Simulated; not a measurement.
**Run report: Mn$_{3}$Cu, single-point calculation**

- system: Mn$_{3}$Cu (Fm-3m, 4 atoms in the cell)
- method: DFT PBE, scalar-relativistic, plane waves, PAW, spin-polarised

The structure was made by swapping elements on the sites of another compound; it need not be a known phase. It belongs to a series of runs on one base structure; here: BiF3 (D0_3) type (Fm-3m, No. 225). Figures and captions count atoms from 1; the log counts them from 0 in places.

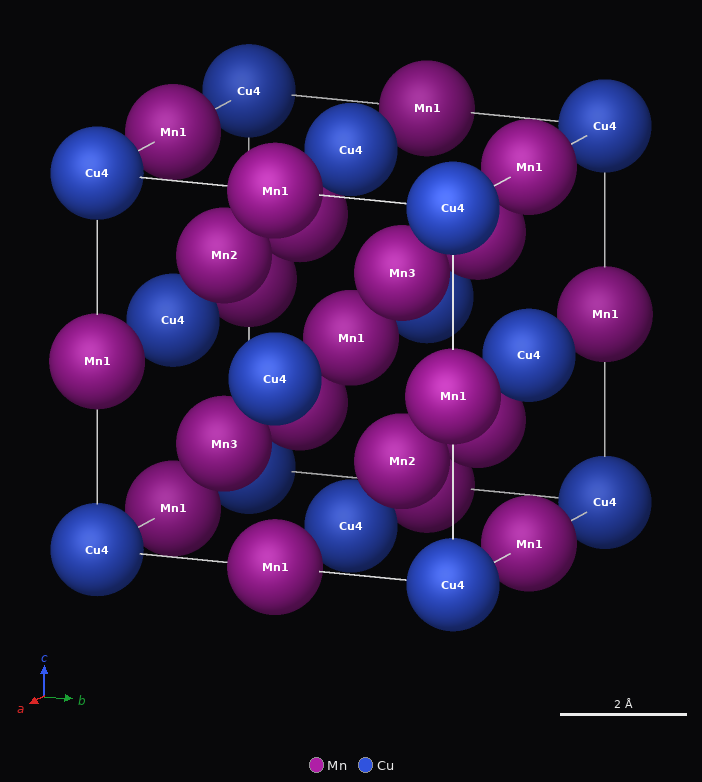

Fig. 1: The structure (spheres-only view of the cell 4 times as large as that of the calculation, set on its symmetry axes, seen slightly off an axis; atoms are numbered from 1 in the order of the input).

### Input
```yaml
crystal:
  lattice:
    - [0.0, 3.094049613, 3.094049613]
    - [3.094049613, 0.0, 3.094049613]
    - [3.094049613, 3.094049613, 0.0]
  atoms:
    - { symbol: Mn, position: [0.5, 0.5, 0.5], spin: 4.0 }
    - { symbol: Mn, position: [0.25, 0.25, 0.25], spin: 4.0 }
    - { symbol: Mn, position: [0.75, 0.75, 0.75], spin: 4.0 }
    - { symbol: Cu, position: [0.0, 0.0, 0.0] }
basis:
  ecutwfc: 420
kpoints:
  mp_grid: { grid: [6, 6, 6] }
hamiltonian:
  xc: pbe
scf:
  occupations: { method: gaussian, width: 0.1 }
  lower_state_search: "off"
output:
  forces: true
  stress: true
  eigenvalues: true
  populations: true
magnetization:
  spin_polarized: true
```

Hardware: 1 thread of Intel Xeon @ 2.90GHz (Ice Lake), 192 GiB of memory available, shared host.

Command:
```bash
dft run input.yaml --threads 1 --pin off --max-ram 2560MiB --backend cpu --events-out ev --progress --plain --runs-dir out
```

### The program's output
```
Engine: dft, x86_64-unknown-linux-gnu
Pseudopotentials: kind: paw
Pseudopotential: Mn, paw, valence charge 15, recommended cutoff 420 eV (normal), Mn.paw
Pseudopotential: Cu, paw, valence charge 19, recommended cutoff 420 eV (normal), Cu.paw
Functional definition: PBE
  parameter kappa = 0.804
  parameter beta = 0.06672455060314922
  exchange = pbe_x(kappa = kappa, mu = beta*pi^2/3)
  correlation = pbe_c(beta = beta)
Crystal: 4 atoms, lattice volume = 59.240 Å³
Basis set: ecut = 420 eV, 1139 PW (Γ), exchange–correlation on 60×60×60 points (8 copies of the dense FFT grid, shifted against one another)
Bands: 46, of which v1, the nominal top of the filled ones, is band 32 counted from 1 (31 counted from 0)
Symmetry: 48 space group operations
Space group: Fm-3m (ITA 225), of the structure as read, at distance tolerance 3.9e-5 Å
Magnetic group: BNS 225.116 (UNI 1618), of the structure as read, at distance tolerance 3.9e-5 Å
k-points: 16 of 216
Non-local potential: Mn, projectors of the file, l = 0: 3, l = 1: 2, l = 2: 3, l = 3: 1
Non-local potential: Cu, projectors of the file, l = 0: 3, l = 1: 2, l = 2: 3, l = 3: 1
PAW form: soft (Blöchl's): semilocal exchange-correlation on the pseudo side does not see the compensation charge
PAW one-centre angular grid: Mn, 590 points (default); XC on 64 Gauss nodes
PAW one-centre angular grid: Cu, 590 points (default); XC on 64 Gauss nodes
Initial density: superposition of atomic densities (chi_scale 0.1, normalization cell)
Starting moments: Σ|m| = 12 μB on 3 of 4 sites
Initial wavefunctions: pseudopotential atomic-orbital guess
Functional: x = pbe(κ = 0.804, μ = 0.2195149727645171), c = pbe(β = 0.06672455060314922)
SCF iter   1: F=—  HF=-18328.114524 eV  |F-HF|=—  |Δ(HF+E_count)|=         —  Δρ=4.17e-1 (↑3.59e-1 ↓4.17e-1)  dr2=3.19e2  dr2_m=3.11e0  M=7.952 μB ∫|m|=8.451 μB  β_m=0.30  ethr=3.10e-3  ⟨swp⟩=4.8  Hψ=4576  notcnv=0  defer=9
preconditioner: auto → Kerker (q_TF=auto, 2.764 Å⁻¹)  [metal: Δε(μ)=0.008 eV  Ē_g=7.113 eV  σ=0.100 eV  W_gap=0.05  n_scr=14 (ndim 8)  ℏωp=27.3 eV  f_vac=0.000  D(μ)=10.24/eV (n_scr^D=168)]
spin=Collinear: Kerker preconditioning applied to the charge; magnetization (m = ρ↑ − ρ↓) channel mixes plain (no charge-response kernel on spin).
SCF iter   2: F=—  HF=-18341.117066 eV  |F-HF|=—  |Δ(HF+E_count)|=    1.30e1  Δρ=2.19e-1 (↑2.19e-1 ↓1.91e-1)  dr2=5.77e1  dr2_m=9.39e-1  M=10.348 μB ∫|m|=10.623 μB  β_m=0.30  ethr=3.10e-3  ⟨swp⟩=4.1  Hψ=5176  notcnv=0  defer=138
SCF iter   3: F=—  HF=-18322.583640 eV  |F-HF|=—  |Δ(HF+E_count)|=    1.85e1  Δρ=1.06e-1 (↑1.06e-1 ↓9.89e-2)  dr2=1.56e1  dr2_m=5.34e-2  M=11.195 μB ∫|m|=11.457 μB  β_m=0.30  ethr=3.10e-3  ⟨swp⟩=3.2  Hψ=3900  notcnv=0  defer=136
SCF iter   4: F=—  HF=-18319.550237 eV  |F-HF|=—  |Δ(HF+E_count)|=    3.03e0  Δρ=3.47e-2 (↑3.47e-2 ↓1.78e-2)  dr2=1.21e0  dr2_m=5.46e-2  M=11.236 μB ∫|m|=11.525 μB  β_m=0.30  ethr=3.10e-3  ⟨swp⟩=3.2  Hψ=3664  notcnv=0  defer=133
SCF iter   5: F=—  HF=-18319.559366 eV  |F-HF|=—  |Δ(HF+E_count)|=   9.13e-3  Δρ=2.37e-2 (↑2.37e-2 ↓7.86e-3)  dr2=4.35e-1  dr2_m=4.57e-2  M=11.232 μB ∫|m|=11.534 μB  β_m=0.30  ethr=1.88e-3  ⟨swp⟩=2.0  Hψ=2012  notcnv=0  defer=133
SCF iter   6: F=—  HF=-18319.619524 eV  |F-HF|=—  |Δ(HF+E_count)|=   6.02e-2  Δρ=2.13e-2 (↑2.13e-2 ↓9.61e-3)  dr2=4.29e-1  dr2_m=2.26e-2  M=11.231 μB ∫|m|=11.544 μB  β_m=0.30  ethr=6.79e-4  ⟨swp⟩=1.6  Hψ=1571  notcnv=0  defer=132
Mixer restart at iter 6: flushing history
spin-set hold released at iteration 6 (the charge has settled, or the pull on large starting moments outlasts its swing): the magnetisation degrees of freedom join the quasi-Newton model from the next iteration; the mixer history was flushed
SCF iter   7: F=—  HF=-18319.605861 eV  |F-HF|=—  |Δ(HF+E_count)|=   1.37e-2  Δρ=1.01e-2 (↑8.14e-3 ↓1.01e-2)  dr2=1.11e-2  dr2_m=4.16e-2  M=11.227 μB ∫|m|=11.553 μB  β_m=0.33  ethr=6.71e-4  ⟨swp⟩=2.1  Hψ=2084  notcnv=0  defer=132
SCF iter   8: F=—  HF=-18319.605082 eV  |F-HF|=—  |Δ(HF+E_count)|=   7.79e-4  Δρ=1.04e-2 (↑1.04e-2 ↓2.48e-3)  dr2=7.43e-2  dr2_m=1.25e-2  M=11.225 μB ∫|m|=11.561 μB  β_m=0.16  ethr=1.73e-5  ⟨swp⟩=2.0  Hψ=3054  notcnv=0  defer=132
SCF iter   9: F=—  HF=-18319.602553 eV  |F-HF|=—  |Δ(HF+E_count)|=   2.53e-3  Δρ=4.93e-3 (↑4.93e-3 ↓4.54e-3)  dr2=5.46e-3  dr2_m=1.11e-2  M=11.222 μB ∫|m|=11.569 μB  β_m=0.37  ethr=1.73e-5  ⟨swp⟩=2.0  Hψ=1830  notcnv=0  defer=132
SCF iter  10: F=—  HF=-18319.601026 eV  |F-HF|=—  |Δ(HF+E_count)|=   1.53e-3  Δρ=3.52e-3 (↑7.88e-4 ↓3.52e-3)  dr2=5.18e-3  dr2_m=1.28e-3  M=11.216 μB ∫|m|=11.587 μB  β_m=0.68  ethr=8.54e-6  ⟨swp⟩=2.0  Hψ=2286  notcnv=0  defer=132
SCF iter  11: F=—  HF=-18319.602918 eV  |F-HF|=—  |Δ(HF+E_count)|=   1.89e-3  Δρ=2.06e-3 (↑9.32e-4 ↓2.06e-3)  dr2=4.43e-3  dr2_m=2.20e-4  M=11.215 μB ∫|m|=11.590 μB  β_m=0.69  ethr=8.09e-6  ⟨swp⟩=2.0  Hψ=1685  notcnv=0  defer=132
SCF iter  12: F=—  HF=-18319.602537 eV  |F-HF|=—  |Δ(HF+E_count)|=   3.81e-4  Δρ=1.67e-4 (↑1.34e-4 ↓1.67e-4)  dr2=4.81e-5  dr2_m=1.04e-6  M=11.215 μB ∫|m|=11.592 μB  β_m=0.66  ethr=6.92e-6  ⟨swp⟩=1.3  Hψ=1390  notcnv=0  defer=132
SCF iter  13: F=—  HF=-18319.602539 eV  |F-HF|=—  |Δ(HF+E_count)|=   2.41e-6  Δρ=1.21e-4 (↑8.91e-5 ↓1.21e-4)  dr2=1.73e-5  dr2_m=1.74e-6  M=11.215 μB ∫|m|=11.592 μB  β_m=0.70  ethr=7.51e-8  ⟨swp⟩=2.1  Hψ=1991  notcnv=0  defer=132
SCF iter  14: F=—  HF=-18319.602540 eV  |F-HF|=—  |Δ(HF+E_count)|=   2.45e-7  Δρ=6.51e-5 (↑2.35e-5 ↓6.51e-5)  dr2=5.51e-6  dr2_m=2.91e-7  M=11.216 μB ∫|m|=11.593 μB  β_m=0.85  ethr=2.70e-8  ⟨swp⟩=2.1  Hψ=1794  notcnv=0  defer=132
SCF iter  15: F=—  HF=-18319.602539 eV  |F-HF|=—  |Δ(HF+E_count)|=   3.85e-7  Δρ=1.33e-5 (↑4.43e-6 ↓1.33e-5)  dr2=1.69e-7  dr2_m=1.77e-8  M=11.216 μB ∫|m|=11.593 μB  β_m=0.93  ethr=8.62e-9  ⟨swp⟩=1.6  Hψ=1395  notcnv=0  defer=132
SCF iter  16: F=-18319.602539 eV  HF=-18319.602539 eV  |F-HF|=3.45e-8  |Δ(HF+E_count)|=   7.39e-9  Δρ=6.06e-6 (↑2.75e-6 ↓6.06e-6)  dr2=3.77e-8  dr2_m=2.92e-9  M=11.216 μB ∫|m|=11.593 μB  ethr=1.56e-10  ⟨swp⟩=9.1  Hψ=5826  notcnv=0
SCF 1 converged in 16 iterations: F = -18319.602539 eV  dr2 = 3.77e-8
  greatest PAW one-centre occupation: 1.002 electrons in one spin orbital (limit 2), on the Mn atom at site 0 (counted from 0), in its partial waves of l = 1
```

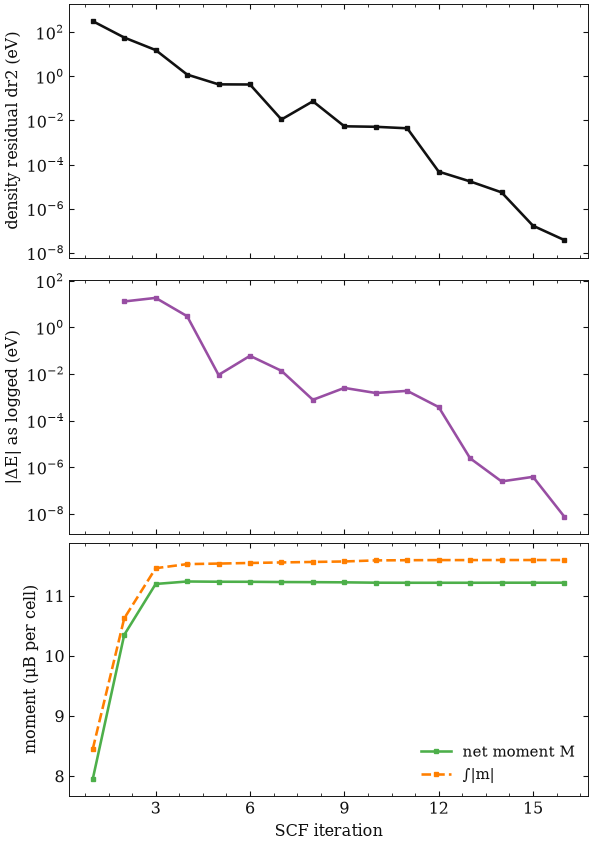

Fig. 2: Convergence of the self-consistent field: density residual dr2, size of the energy change and magnetic moment against the SCF iteration. The residual comes down, with one marked jump up, by a factor of about 7, at step 8. The net moment goes from 8.0 to 11.2 μB per cell.

```
SCF converged after 16 iterations
Magnetization: 11.2156 μB (37.6078 up, 26.3922 down)
Absolute magnetization: 11.5965 μB (∫|ρ↑−ρ↓|, with the PAW one-centre terms)
Spin contamination: 0.2127 ħ² per cell (⟨S²⟩ above its minimum at these occupations)
Per-site moments (μB) at R_I (Å): [(3.5414918435744007, 1.105304295738807), (3.574444102734838, 1.105304295738807), (3.5744441027348386, 1.1053042957388068), (0.15842785516577904, 1.1053042957388068)]
Free energy (F): -18319.602539 eV
Harris-Foulkes:  -18319.602539 eV  (|F-HF|=3.45e-8)
Internal energy: -18319.567798 eV  (E = F + TS)
E sigma→0 (E₀):  -18319.585169 eV
Entropy (-TS):   -0.034741 eV (-8.685 meV/atom)
Fermi energy:    13.998658 eV
--- Per-component energies (eV) ---
  E_band       = -1156.045877
  E_kinetic    = 1200.970350
  E_local      = -10279.316212  (includes V_loc(G=0)·N_el)
  E_nonlocal   = 1130.105197
  E_hartree    = 4347.917132
  E_xc         = -424.559705
  E_vxc        = -543.891232  (∫ρ·V_xc dr)
  E_paw        = -5571.504065  (= ΣΔE_a)
  E_vpaw       = -1359.740268  (= ΣTr[D̂ρ^β])
  E_aug_tail   = 0.000251  (compensation charges beyond the density's cutoff)
  E_ewald      = -8723.180746
  E_smearing   = -0.034741  (= −TS)
  E_closure    = -0.000000  (closes the sum)
  Σ components = -18319.602539   (vs F -18319.602539, Δ=0.00e0)
--- Forces (eV/Å), atoms counted from 1 ---
  atom   1  Mn     0.00000000    -0.00000000     0.00000000
  atom   2  Mn    -0.00000000     0.00000000    -0.00000000
  atom   3  Mn     0.00000000     0.00000000    -0.00000000
  atom   4  Cu     0.00000000    -0.00000000     0.00000000
  max |Σ_I F_I| component: 4.63e-18 eV/Å
--- Stress (GPa, compression-positive) ---
       -5.321262      -0.000000       0.000000
       -0.000000      -5.321262       0.000000
        0.000000       0.000000      -5.321262
  P = ⅓ Tr σ = -5.3213 GPa (-53.213 kbar)
--- Band table (eV; the first three rows and the last of 32) ---
  k-point 0 ↑: bands = ["-98.8773", "-66.6953", "-66.6820", "-66.5566", "-56.2251", "-56.2251", "-56.2251", "-35.4508", "-35.4508", "-35.4508", "-35.4472", "-35.4472", "-35.4472", "-35.2840", "-35.2840", "-35.2840", "6.0058", "9.8207", "9.8207", "10.5993", "10.5993", "10.5993", "10.8206", "10.8206", "10.8206", "11.4476", "11.4476", "11.4476", "11.9296", "11.9296", "12.9839", "12.9839", "13.0338", "13.0338", "13.2431", "13.2431", "13.2431", "20.1096", "20.1096", "20.1096", "20.1803", "20.3549", "20.3549", "20.3549", "21.2884", "21.2884"]
  k-point 1 ↑: bands = ["-98.8773", "-66.6938", "-66.6825", "-66.5576", "-56.2251", "-56.2251", "-56.2251", "-35.4650", "-35.4605", "-35.4605", "-35.4393", "-35.4393", "-35.4292", "-35.2882", "-35.2823", "-35.2823", "6.3586", "9.9439", "9.9439", "10.4078", "10.5748", "10.5748", "10.8075", "10.8825", "10.8825", "11.3879", "11.3879", "11.6036", "11.9625", "11.9625", "12.8116", "12.9097", "12.9097", "12.9607", "12.9607", "13.2292", "13.2292", "17.0881", "19.1424", "19.1424", "19.9515", "20.6441", "20.6441", "21.1351", "21.9588", "21.9588"]
  k-point 2 ↑: bands = ["-98.8773", "-66.6904", "-66.6840", "-66.5596", "-56.2251", "-56.2251", "-56.2251", "-35.4696", "-35.4696", "-35.4651", "-35.4337", "-35.4337", "-35.4247", "-35.2934", "-35.2788", "-35.2788", "7.3593", "10.1721", "10.2621", "10.2621", "10.3827", "10.6172", "10.6172", "10.9041", "10.9041", "11.1871", "11.1871", "11.6457", "12.0837", "12.0837", "12.2964", "12.6521", "12.6521", "12.9129", "12.9129", "13.1699", "13.1699", "14.7290", "18.6927", "18.6927", "19.6842", "19.6842", "19.7506", "20.9325", "24.0914", "24.0914"]
  k-point 15 ↓: bands = ["-98.5327", "-62.8021", "-62.8005", "-62.7491", "-55.8938", "-55.8937", "-55.8937", "-31.7218", "-31.7003", "-31.6502", "-31.6477", "-31.5997", "-31.5977", "-31.5424", "-31.5138", "-31.5050", "10.0689", "10.5391", "10.5441", "10.5585", "11.2217", "11.2653", "11.5085", "12.5158", "12.8099", "14.0092", "14.0322", "14.1509", "14.3087", "14.8650", "15.1521", "15.2253", "16.0202", "16.0552", "16.3129", "16.4203", "16.6837", "16.8407", "16.9592", "16.9831", "21.5465", "22.0094", "24.5108", "24.9808", "28.1100", "28.6925"]
--- Löwdin populations: 4 sites ---
  site symbol       q [e]    m [muB]
     0     Mn     14.8207     3.7042
     1     Mn     14.7284     3.7611
     2     Mn     14.7284     3.7611
     3     Cu     18.7970     0.1275
  spilling = 0.014462 (of n_electrons = 64.000000)
```

### File populations.tsv
```
# site	symbol	l	j	q_up	q_dn
# orbitals = lowdin
# n_electrons = 64.000000
# spilling = 0.014462
0	Mn	0_3S	-	0.999501	0.999554
0	Mn	0_4S	-	0.500469	0.528163
0	Mn	1_3P	-	2.998991	2.996849
0	Mn	2_3D	-	4.763501	1.033693
1	Mn	0_3S	-	0.999543	0.999619
1	Mn	0_4S	-	0.474051	0.492710
1	Mn	1_3P	-	2.999194	2.998168
1	Mn	2_3D	-	4.771966	0.993109
2	Mn	0_3S	-	0.999543	0.999619
2	Mn	0_4S	-	0.474051	0.492710
2	Mn	1_3P	-	2.999194	2.998168
2	Mn	2_3D	-	4.771966	0.993109
3	Cu	0_3S	-	0.998510	0.998426
3	Cu	0_4S	-	0.517671	0.586924
3	Cu	1_3P	-	2.999462	2.999221
3	Cu	2_3D	-	4.946633	4.750165
```

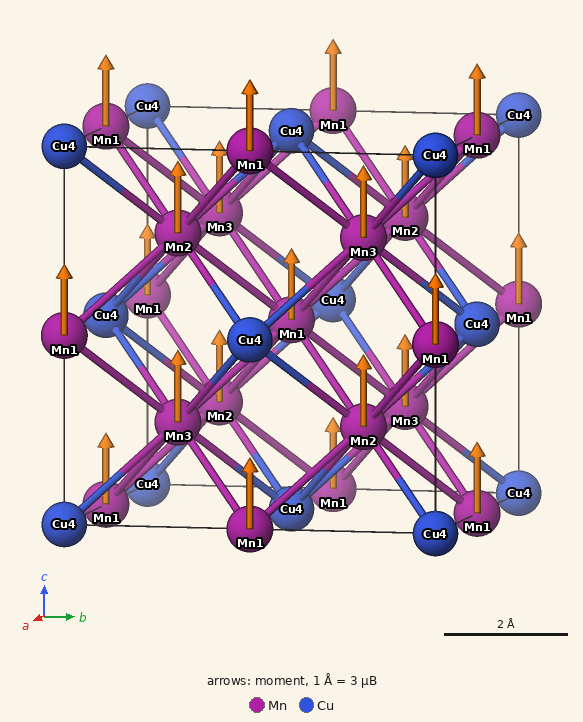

Fig. 3: Magnetic moments of the sites as orange arrows (ball-and-stick view of the cell 4 times as large as that of the calculation, set on its symmetry axes, seen slightly off an axis; atoms are numbered from 1 in the order of the input); small moments hardly show. The run is collinear, so the axis drawn is arbitrary. Site moments: Mn2, Mn3 (3.57 μB); Mn1 (3.54 μB); Cu4 (0.16 μB). They are counted near the atoms and needn't add up to the moment of the cell.

### Summary

| quantity | value |
| --- | --- |
| outcome | converged |
| space group (tolerance 0.01 Å) | Fm-3m (225) |
| electrons treated | 64 |
| free energy | −18319.6025 eV |
| Fermi energy | 13.999 eV |
| gap on the k-point mesh | none (metallic) |
| net moment of the cell | 11.22 μB |
| integrated absolute moment | 11.60 μB |
| pressure | −5.32 GPa |
| largest force (length of the vector) | under 0.001 eV/Å |
| wall time | 7.6 s |
| peak memory | 0.43 GiB |

### Notes

The cell is under a tension of 5.3 GPa at this level, so it is not at its equilibrium volume.
